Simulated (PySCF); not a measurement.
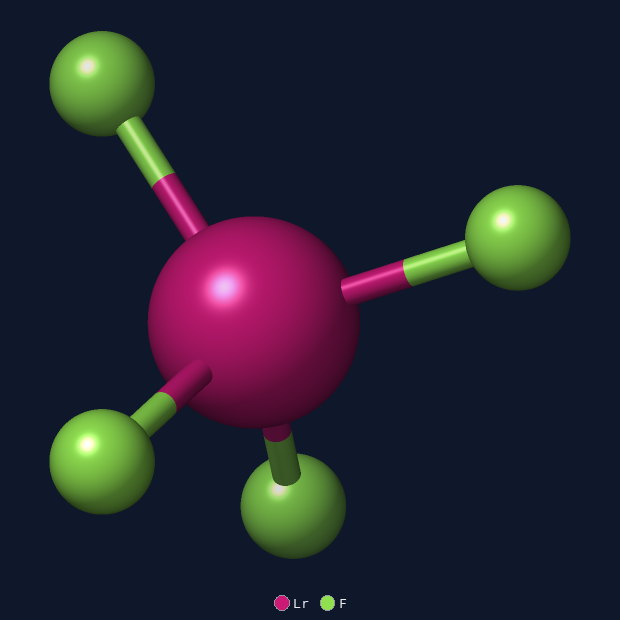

The picture shows a molecular structure as a ball-and-stick model. Every bond is drawn as one stick, whatever its order.

Charge −1, singlet. Computed geometry: PBE/RSC97/def2-SVP with core potentials optimisation.

Description:

Formula LrF4(-). This geometry has Td symmetry. Coordination: 1 Lr tetrahedral.

More results for the same structure follow; atom numbers are the same in all pictures, views and colours differ.

**Shape**

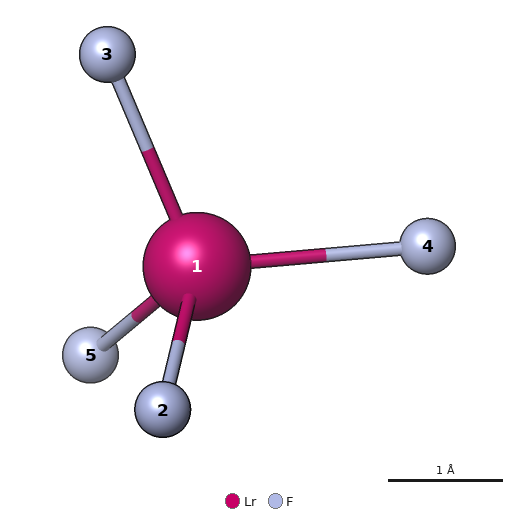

Atoms carry their numbers in the input.

List the bonds and their lengths.

```csv
bond,length (Å)
Lr1–F2,2.067
Lr1–F3,2.067
Lr1–F4,2.067
Lr1–F5,2.067
```

**Electronic properties**

Method: RKS-based PBE, Lr Stuttgart RSC 1997 with ECP60, F def2-SVP; scalar-relativistic core potentials; density fitting (PySCF 2.14.0).

Computed properties:

- HOMO energy (Kohn–Sham orbital): −3.13 eV
- mean static polarisability: 37.2 bohr³
- ideal-gas entropy at 298 K (rigid rotor, harmonic): 349.4 J/(mol K)
- harmonic zero-point energy: 15.9 kJ/mol

**Vibrations**

Harmonic vibrations computed with RKS-based PBE, Lr Stuttgart RSC 1997 with ECP60, F def2-SVP; scalar-relativistic core potentials; density fitting (PySCF 2.14.0) at a stationary point of the same level.

List the wavenumbers.

Answer. 9 modes: 124, 124, 124, 136, 136, 497, 497, 497, 522 cm⁻¹.

**Charges**

The questions are on Mulliken charges. Method: RKS-based PBE, Lr Stuttgart RSC 1997 with ECP60, F def2-SVP; scalar-relativistic core potentials; density fitting (PySCF 2.14.0).

List the Mulliken charges.

```tsv
atom	value (e)
Lr1	0.52
F2	−0.38
F3	−0.38
F4	−0.38
F5	−0.38
```

**Thermal motion**

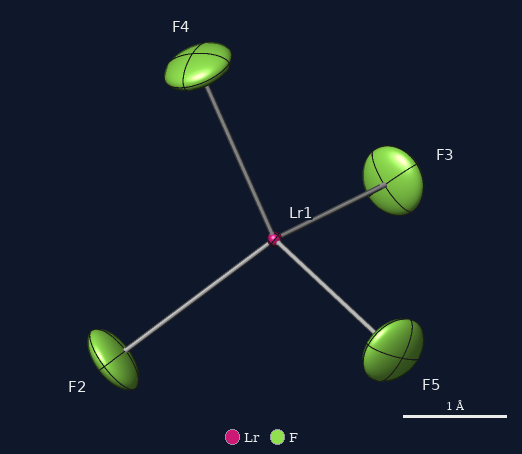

Displacement ellipsoids at the 50 % level, enlarged 2 times, from the internal vibrations of the free molecule (harmonic, no overall translation or rotation; no half-axis is drawn under 0.075 Å). Vibrations computed with RKS-based PBE, Lr Stuttgart RSC 1997 with ECP60, F def2-SVP; scalar-relativistic core potentials; density fitting (PySCF 2.14.0). Temperature: 298 K.

List U_eq and the three principal root-mean-square amplitudes for each kind of atom.

| atom | U_eq (Å²) | rms amplitudes (Å) |
| --- | --- | --- |
| Lr1 | 0.00024 | 0.015, 0.015, 0.015 |
| F2, F3, F4, F5 | 0.0095 | 0.050, 0.114, 0.114 |

Mulliken values depend strongly on the basis set and can even reverse the polarity of a bond. The search tried a few shapes and spins; others may lie lower.

Run time: the PySCF run behind this (5 atoms in its input) took 39 s on 4 threads of Arm Neoverse V1. The host was shared, so the time is rough.
